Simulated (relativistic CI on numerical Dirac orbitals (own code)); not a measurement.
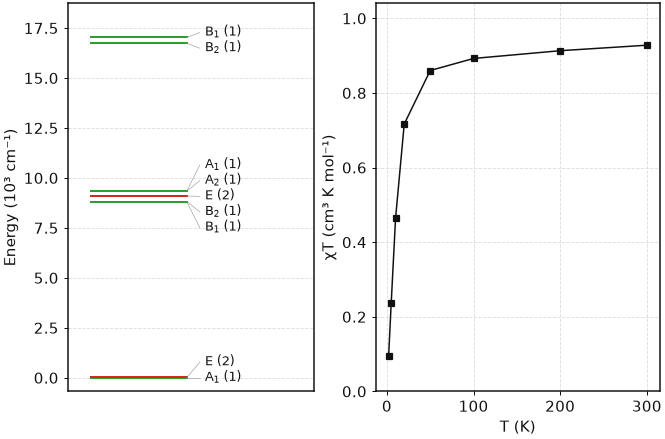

Mn⁵⁺ (3d²) in a field of D4h symmetry with 10Dq = 21,850, Ds = 3,000, Dt = −230 cm⁻¹. Labels give the double-group representation and, in brackets, the degeneracy; the lowest 9 of 35 levels are drawn. Method of calculation: relativistic configuration interaction, KLI exchange-only orbitals, Breit term, model QED, valence Slater integrals scaled by 0.85 (in-house radial CI code). One open-shell configuration in a parametric field without covalency; powder susceptibility by Van Vleck's formula.

Question: Describe the ground state and the magnetism.

Answer: The free ion's lowest level is ³F₂. The ground level is A₁, a singlet, with total spin S = 1.00 (from expectation values). The next level lies at 25 cm⁻¹ (E). The field lowers the ground state by 21,800 cm⁻¹ against the free ion. χT is 0.0953 cm³ K mol⁻¹ at 2 K, 0.860 at 50 K and 0.928 at 300 K, an effective moment of 2.73 μB at room temperature.
